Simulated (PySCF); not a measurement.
# CH6NSi (charge −1): single-point calculation

CH6NSi, charge −1, computed with MP2/ma-def2-SVP, RHF (PySCF 2.14.0).

The geometry comes from this level: GFN2-xTB.

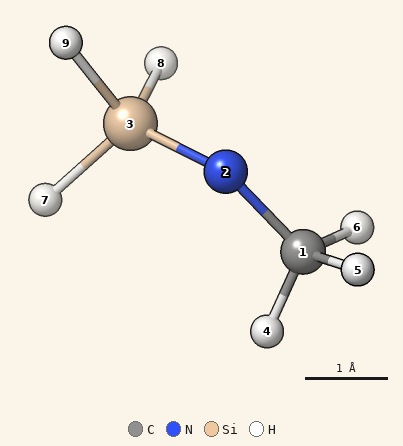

The input geometry (ball-and-stick view, seen at an oblique angle; atoms are numbered from 1 in the order of the input).

Summary

```csv
quantity,value
outcome,converged
total energy,−384.919131 hartree
SCF energy,−384.529304 hartree
correlation energy,−0.389827 hartree
basis functions,70
HOMO of the SCF reference,−2.86 eV
LUMO of the SCF reference,5.27 eV
hardware,"1 thread of Arm Neoverse V1, 24 GiB of memory available, shared host"
wall time,1.4 s
peak memory,0.15 GiB
```

Also noted for this run: dipole of an ion depends on the origin.

The input (input.py)
```python
from pyscf import gto, mp

mol = gto.M(
    atom=[
    ('C', (-0.712670, 0.919970, -0.811790)),
    ('N', (-0.509930, 0.391650, 0.487660)),
    ('Si', (0.578670, -0.793220, 0.839100)),
    ('H', (0.184970, 1.402450, -1.260460)),
    ('H', (-1.495620, 1.699930, -0.774320)),
    ('H', (-1.052450, 0.176080, -1.567380)),
    ('H', (2.062060, -0.577760, 0.574520)),
    ('H', (0.451190, -2.171650, 0.208950)),
    ('H', (0.493780, -1.047460, 2.303720)),
],
    basis='ma-def2-svp',
    charge=-1,
    max_memory=1860,
    verbose=3,
    spin=0,
)

myscf = mol.RHF()
myscf.conv_tol = 1e-10
myscf.kernel()
if not myscf.converged:
    myscf = myscf.newton().run(myscf.mo_coeff, myscf.mo_occ)

pt = mp.MP2(myscf, frozen=7).run()
energy = pt.e_tot
print('E(%s) = %.9f' % ('MP2', energy))
```

Command:
```bash
OMP_NUM_THREADS=1 python input.py
```

What the program printed
```
converged SCF energy = -384.529304329863
E(RMP2) = -384.919131414443  E_corr = -0.389827084579748
E(SCS-RMP2) = -384.917154196291  E_corr = -0.387849866427724
E(MP2) = -384.919131414
```

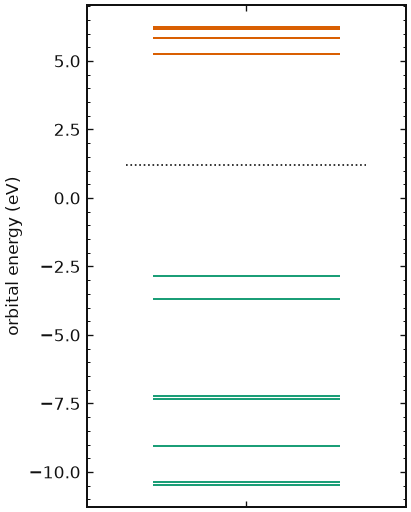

Orbital energies near the frontier (SCF reference); the dotted line parts filled from empty levels, and levels within 0.02 eV of each other stand side by side. Highest filled −2.86 eV, lowest empty 5.27 eV, 8.13 eV apart.
